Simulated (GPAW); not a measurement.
**Anisotropy of 1 ML Ni on Cu(111), fcc site, 3 substrate layers**

One collinear state of 1 ML Ni on Cu(111), fcc site, 3 substrate layers is converged, and its anisotropy computed from it.

Program: GPAW 26.7.0. Level of theory: PBE; plane waves with GPAW's PAW setups, scalar-relativistic. Results are calculated unless marked as measured.

**1. The starting structure**

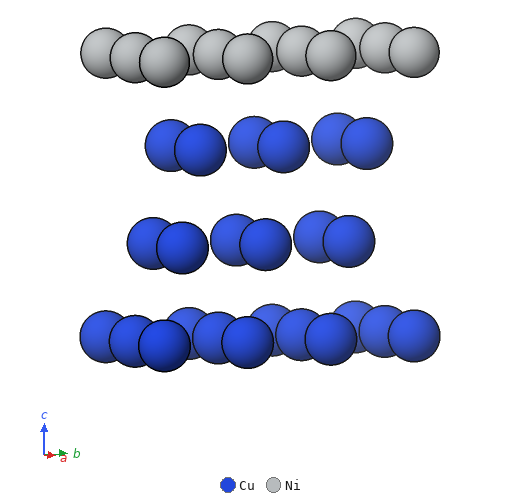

Start, viewed from the side, with the c axis up; copper blue, nickel light grey. 2×3×1 cells are drawn. Some periodic images of atoms are drawn too.

The cell holds 4 atoms: 3 Cu and 1 Ni. Its edges and angles: a = 2.556 Å, b = 2.556 Å, c = 20.215 Å, α = 90.0°, β = 90.0°, γ = 120.0°. pseudomorphic film on the substrate's lattice, hard-sphere layer spacings, unrelaxed, 14 A of vacuum. Vacuum lies along c.

**2. Ground-state run**

All later steps read the density of this run.

Contents of order1.py:

```python
import json
import numpy as np
from ase import Atoms
from ase.parallel import paropen, parprint
from gpaw import GPAW

atoms = Atoms(['Cu', 'Cu', 'Cu', 'Ni'],
    cell=[[2.556191, 0.0, 0.0],
         [-1.278096, 2.213726, 0.0],
         [0.0, 0.0, 20.214529]],
    scaled_positions=[[0.0, 0.0, 0.346286],
         [0.666667, 0.333333, 0.449534],
         [0.333333, 0.666667, 0.552783],
         [0.0, 0.0, 0.653714]],
    pbc=True,
    magmoms=[0.0, 0.0, 0.0, 1.0])
atoms.calc = GPAW(mode={'name': 'pw', 'ecut': 500},
    xc='PBE',
    kpts={'size': (16, 16, 1), 'gamma': True},
    occupations={'name': 'fermi-dirac', 'width': 0.05},
    convergence={'density': 1e-05, 'energy': 1e-05},
    maxiter=250,
    symmetry={'tolerance': 1e-4},
    txt='order1.txt')
e = atoms.get_potential_energy(force_consistent=True)
res = {'free_energy': e, 'energy_sigma0': atoms.get_potential_energy(), 'fermi_energy': atoms.calc.get_fermi_level()}
res['moments'] = atoms.get_magnetic_moments().tolist()
res['total'] = atoms.get_magnetic_moment()
parprint('site moments (muB):', np.round(res['moments'], 3))
parprint(f"total moment: {res['total']:.3f} muB")
parprint(f'free energy: {e:.6f} eV')
atoms.calc.write('order1.gpw')
with paropen('results.json', 'w') as f:
    json.dump(res, f)
```

The run is started by

```
OMP_NUM_THREADS=1 mpirun -n 4 gpaw python order1.py > order1.log
```

Log:

```text
site moments (muB): [-0.002 -0.003 -0.005  0.155]
total moment: 0.126 muB
free energy: -17.100209 eV

--- order1.txt ---
Input parameters:
  mode=PW(ecut=500),
  convergence={'density': 1e-05, 'energy': 1e-05},
  kpts=MonkhorstPack(size=(16, 16, 1), gamma=True),
  maxiter=250,
  occupations=Occupations(name='fermi-dirac', width=0.05),
  symmetry=Symmetry(tolerance=0.0001),
  xc=XC(name='PBE')

Diagonalizing LCAO Hamiltonian
Converting LCAO to pw mode

       Ni

        Cu

           Cu

       Cu

Atoms  # Å, Bohr magnetons
|   | symbol |         x |        y |         z |    initial magnetic moments |
|---|--------|-----------|----------|-----------|-----------------------------|
| 0 |     Cu |  0.000000 | 0.000000 |  7.000008 | ( 0.0000,  0.0000,  0.0000) |
| 1 |     Cu |  1.278097 | 0.737908 |  9.087118 | ( 0.0000,  0.0000,  0.0000) |
| 2 |     Cu | -0.000002 | 1.475818 | 11.174248 | ( 0.0000,  0.0000,  0.0000) |
| 3 |     Ni |  0.000000 | 0.000000 | 13.214521 | ( 0.0000,  0.0000,  1.0000) |

Unit cell  # Å
| periodic |         x |        y |         z |   lengths |     angles |
|----------|-----------|----------|-----------|-----------|------------|
|      yes |  2.556191 | 0.000000 |  0.000000 |  2.556191 |  90.000000 |
|      yes | -1.278096 | 2.213726 |  0.000000 |  2.556191 |  90.000000 |
|      yes |  0.000000 | 0.000000 | 20.214529 | 20.214529 | 120.000014 |

Number of symmetries: 6

BZ-sampling:
  Number of BZ points: 256
  Number of IBZ points: 30

  Monkhorst-Pack size: [16, 16, 1]
  Monkhorst-Pack shift: [0.03125, 0.03125, 0.0]

Plane wave coefficients: 2927
Cutoff: 500.0 eV

Spin-components: 2 (collinear spins)
Bands:           34
Projectors:      24
Spin-degeneracy: 1
Datatype:        complex128

Parallelization:
  kpt:    4
  domain: 1
  band:   1

Density:
  Valence electrons: 49.0
  Components: 2
  Grid points: [ 14  14 105]
  Charge: 0.0  # |e|

Potential:
  Grid points: [ 14  14 105]

[... setups left out ...]
Reference energy: -176432.353971  # eV

eigensolver:
  PPCG
  Converge bands: occupied
  niter=2

density mixing:
  MSR1-Mixer
  Pratt-step length: 0.05
  Maximum mixing coefficient: 0.75
  Old densities: 10
  SVD Regularization: 0.005
  Good broyden scale: 1.0
  Trust region scale: 1.0
  Backstep threshold: 4.0
  History deletion threshold: 6.0
  Fourier metric: weight=20.0, sigma=0.015

occupation numbers:
  Fermi-Dirac:
    width: 0.0500  # eV

poisson solver:
  ecut: 4000.0  # eV

xc functional:
  name: PBE with 2 nearest neighbor stencil

convergence criteria:
- Maximum integral of absolute [dens]ity change: 1e-05 electrons / valence electron
- Maximum [total energy] change in last 3 cyles: 1e-05 eV / valence electron
- Maximum integral of absolute [eigenst]ate change: 4e-08 eV^2 / valence electron
maximum number of iterations: 250

SCF iterations
|iter     |      energy | eigst |  dens |  magmom |
|---------|-------------|-------|-------|---------|
|iter:   1|       0s |  -24.886363 | +0.26 |       |  +1.0009|
|iter:   2|       2s |  -22.311796 | -0.86 | -0.79 |  +0.9530|
|iter:   3|       4s |  -19.334468 | -1.40 | -0.89 |  +0.9785|
|iter:   4|       5s |  -17.750940 | -1.65 | -0.97 |  +0.9359|
|iter:   5|       7s |  -17.237445 | -1.87 | -1.30 |  +0.9104|
|iter:   6|       9s |  -17.104497 | -2.11 | -1.43 |  +0.8450|
|iter:   7|      11s |  -17.101734 | -3.44 | -1.74 |  +0.8162|
|iter:   8|      13s |  -17.075649 | -3.05 | -1.72 |  +0.7136|
|iter:   9|      15s |  -17.074290 | -3.43 | -1.96 |  +0.6628|
|iter:  10|      17s |  -17.075581 | -3.60 | -2.05 |  +0.5712|
|iter:  11|      19s |  -17.076220 | -3.83 | -2.34 |  +0.5135|
|iter:  12|      21s |  -17.081154 | -4.24 | -2.53 |  +0.4399|
|iter:  13|      23s |  -17.080311 | -4.19 | -2.42 |  +0.4123|
|iter:  14|      25s |  -17.084203 | -4.10 | -2.59 |  +0.3031|
|iter:  15|      27s |  -17.087727 | -3.76 | -2.56 |  +0.1956|
|iter:  16|      29s |  -17.088607 | -3.60 | -2.50 |  +0.1080|
|iter:  17|      31s |  -17.087788 | -4.30 | -2.69 |  +0.1422|
|iter:  18|      33s |  -17.087651 | -4.82 | -2.95 |  +0.1409|
|iter:  19|      34s |  -17.088455 | -4.96 | -3.03 |  +0.1354|
|iter:  20|      36s |  -17.088000 | -5.58 | -3.18 |  +0.1400|
|iter:  21|      38s |  -17.088193c| -5.74 | -3.56 |  +0.1371|
|iter:  22|      40s |  -17.088150c| -6.33 | -3.73 |  +0.1355|
|iter:  23|      42s |  -17.088170c| -6.18 | -3.99 |  +0.1324|
|iter:  24|      44s |  -17.088286c| -6.31 | -4.15 |  +0.1282|
|iter:  25|      46s |  -17.088220c| -6.02 | -4.01 |  +0.1254|
|iter:  26|      48s |  -17.088255c| -6.58 | -4.01 |  +0.1254|
|iter:  27|      50s |  -17.088246c| -7.56c| -4.61 |  +0.1258|
|iter:  28|      51s |  -17.088245c| -7.83c| -5.04c|  +0.1258|

Converged in 28 steps
Energy contributions relative to reference atoms: (reference = -176432.353971)

Energy contributions:
  Kinetic:         -32.979290
  Coulomb:          26.061973
  Zero:              0.320541
  External:          0.000000
  Xc:              -10.479505
  Entropy:          -0.023928
  Spinorbit:         0.000000
  ----------------------------
  Free energy:     -17.100209
  Extrapolated:    -17.088245

dipole moment: (-5.365741, -9.294603, -0.023874)  # |e|*Ang

Total magnetic moment: (0.000000, 0.000000, 0.125816)

Local magnetic moments
|        x |        y |         z |
|----------|----------|-----------|
| 0.000000 | 0.000000 | -0.001677 |  # Cu   0
| 0.000000 | 0.000000 | -0.002543 |  # Cu   1
| 0.000000 | 0.000000 | -0.004823 |  # Cu   2
| 0.000000 | 0.000000 |  0.155450 |  # Ni   3

Fermi level: 0.369
Eigenvalues  # (at kpt = [0.000, 0.000, 0.000])
| band index |      eig [eV] | occ [0-1] |      eig [eV] | occ [0-1] |
|------------|---------------|-----------|---------------|-----------|
|          0 |       -62.753 |     1.000 |       -62.547 |     1.000 |
|        ... |               |           |               |           |
|         19 |        -1.486 |     1.000 |        -1.412 |     1.000 |
|         20 |        -1.335 |     1.000 |        -1.330 |     1.000 |
|         21 |        -1.335 |     1.000 |        -1.330 |     1.000 |
|         22 |        -0.950 |     1.000 |        -0.789 |     1.000 |
|         23 |        -0.950 |     1.000 |        -0.789 |     1.000 |
|         24 |        -0.493 |     1.000 |        -0.462 |     1.000 |
|         25 |         0.176 |     0.980 |         0.321 |     0.724 |
|         26 |         0.176 |     0.980 |         0.321 |     0.724 |
|         27 |         0.517 |     0.049 |         0.508 |     0.059 |
|         28 |         4.824 |     0.000 |         4.825 |     0.000 |
|         29 |         5.132 |     0.000 |         5.127 |     0.000 |
|         30 |         6.579 |     0.000 |         6.576 |     0.000 |
|         31 |         6.901 |     0.000 |         6.901 |     0.000 |
|         32 |         9.281 |     0.000 |         9.276 |     0.000 |
|         33 |         9.878 |     0.000 |         9.879 |     0.000 |

No gap
No difference between direct/indirect transitions
```

Wall time 56 s (4 MPI ranks of Arm Neoverse V2, shared host); peak memory 0.92 GiB.

Spin moment in the augmentation sphere by atom:

```
atom  spin moment in the augmentation sphere (μB)
 Cu1                                       -0.002
 Cu2                                       -0.003
 Cu3                                       -0.005
 Ni4                                        0.155
```

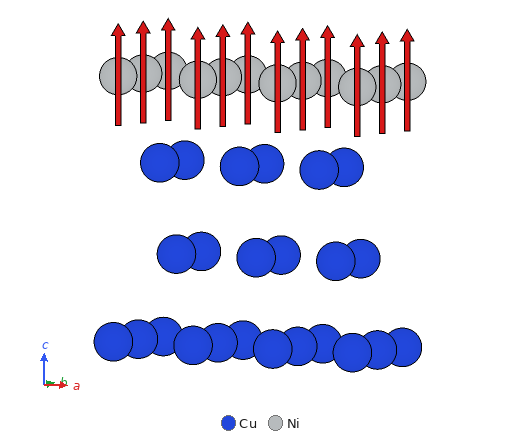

Spin moment in the augmentation sphere as arrows, the longest 0.155 μB. Up and down stand for the sign. Arrows give size and sign along the axis of quantisation, drawn up and down the page. 3×2×1 cells are drawn. Some periodic images of atoms are drawn too.

This step gave:

| Quantity | Value |
| --- | --- |
| magnetization | 0.1258 μB |
| final state | ferromagnetic |

After 28 cycles the largest moment stands at 0.155 μB.

**3. Non-self-consistent run**

The steps that follow sum over empty states, which the ground-state run does not converge; 41 states a spin are converged here at the frozen density and written with their wave functions.

It starts from the saved density of the lowest of the states tried.

Contents of nscf.py:

```python
from gpaw import GPAW

calc = GPAW('order1.gpw').fixed_density(
    kpts={'size': (24, 24, 1), 'gamma': True},
    nbands=45,
    convergence={'bands': 41, 'eigenstates': 1e-9},
    eigensolver='ppcg',
    parallel={'domain': 1},
    txt='nscf.txt')
calc.write('nscf.gpw', mode='all')
```

The run is started by

```
OMP_NUM_THREADS=1 mpirun -n 4 gpaw python nscf.py > nscf.log
```

Log:

```text
Input parameters:
  mode=PW(ecut=500),
  convergence={'bands': 41, 'eigenstates': 1e-09},
  eigensolver=PPCG(niter=2, min_niter=1, max_buffer_mem=209715200, blocksize=None, rr_modulo=5, include_cg=True, promote_inner_dtype=False, tolerances=None),
  gpts=array([ 14,  14, 105]),
  kpts=MonkhorstPack(size=(24, 24, 1), gamma=True),
  maxiter=250,
  nbands=45,
  occupations=Occupations(name='fermi-dirac', width=0.05),
  parallel={'domain': 1},
  symmetry=Symmetry(tolerance=0.0001),
  xc=XC(name='PBE')
```

The job ended after 2.1 min (4 MPI ranks; peak memory 1.2 GiB; 8.2 min of CPU time).

**4. Easy axis by the force theorem**

Spin–orbit coupling is added in the basis of the saved states for each direction of the moments. The change in the band energy is the anisotropy energy, with no new self-consistent run.

Contents of anisotropy.py:

```python
import json
import numpy as np
from ase.parallel import paropen, parprint
from gpaw import GPAW
from gpaw.spinorbit import soc_eigenstates

calc = GPAW('nscf.gpw')
angles = [[0.0, 0.0], [90.0, 0.0], [90.0, 90.0], [45.0, 0.0]]  # theta, phi in degrees
res = {'rows': []}
for scale in [1.0]:
    e0 = None
    for theta, phi in angles:
        soc = soc_eigenstates(calc, n2=41, scale=scale, theta=theta, phi=phi)
        e = soc.calculate_band_energy()
        e0 = e if e0 is None else e0
        orbital = soc.get_orbital_magnetic_moments()
        res['rows'].append([scale, theta, phi, 1000 * (e - e0), orbital.tolist()])
        parprint(f'scale {scale} theta {theta:6.1f} phi {phi:6.1f}  dE = {1000 * (e - e0):9.4f} meV  |L| =', np.round(np.linalg.norm(orbital, axis=1), 4))
with paropen('results.json', 'w') as f:
    json.dump(res, f)
```

The run is started by

```
OMP_NUM_THREADS=1 mpirun -n 4 gpaw python anisotropy.py > anisotropy.log
```

Log:

```text
scale 1.0 theta    0.0 phi    0.0  dE =    0.0000 meV  |L| = [0.     0.0001 0.0003 0.023 ]
scale 1.0 theta   90.0 phi    0.0  dE =   -0.1197 meV  |L| = [0.0002 0.0001 0.001  0.0313]
scale 1.0 theta   90.0 phi   90.0  dE =   -0.1197 meV  |L| = [0.0002 0.0001 0.001  0.0313]
scale 1.0 theta   45.0 phi    0.0  dE =   -0.0595 meV  |L| = [0.0001 0.0001 0.0007 0.0275]
```

The job ended after 6.6 s (4 MPI ranks; peak memory 1.3 GiB; 26 s of CPU time).

Directions, in the order of the table: the normal; the first cell vector; the in-plane normal to it; 0.50 of the way from the normal to the first cell vector.

Theta from the Cartesian z axis, phi from x; spin up lies along the direction. Anisotropy, by row:

```
spin-orbit scale  theta (degrees)  phi (degrees)  band energy less the first direction's (meV a cell)  orbital moment of atom 4 along the direction (μB)  sum of orbital moments along the direction (μB a cell)
               1                0              0                                                    0                                            0.02297                                                 0.02254
               1               90              0                                              -0.1197                                            0.03134                                                  0.0324
               1               90             90                                              -0.1197                                            0.03134                                                 0.03241
               1               45              0                                             -0.05954                                            0.02716                                                 0.02748
```

**5. Results**

| Item | Value |
| --- | --- |
| state | ferromagnetic |
| largest site moment | 0.155 μB |
| spread of the directions' energies | 0.120 meV a cell |
| easiest direction tried | the plane normal to the layer's normal |

What this shows: About the ferromagnetic state the directions differ by 0.120 meV a cell, with the plane normal to the layer's normal easiest. No opposed order was compared. The anisotropy comes from the force theorem at a frozen potential; it needs a check on a finer mesh, and shape anisotropy is not in it.

[Logs and program files are shortened in this print: banners, set-up blocks, solver, clock and traceback lines can be left out without a mark of their own.]

[Logs are printed without paths, hosts, clocks, repeated set-up lines and the standing remarks that a program may print on its own settings, such as how far it seeks lower states.]

[Hosts, paths, dates, database ids (printed as entryN), source tags and the programs' standing remarks are cut or masked in the printed files.]

[Where a cell is said to come from a database of computed structures, the database is the Materials Project.]
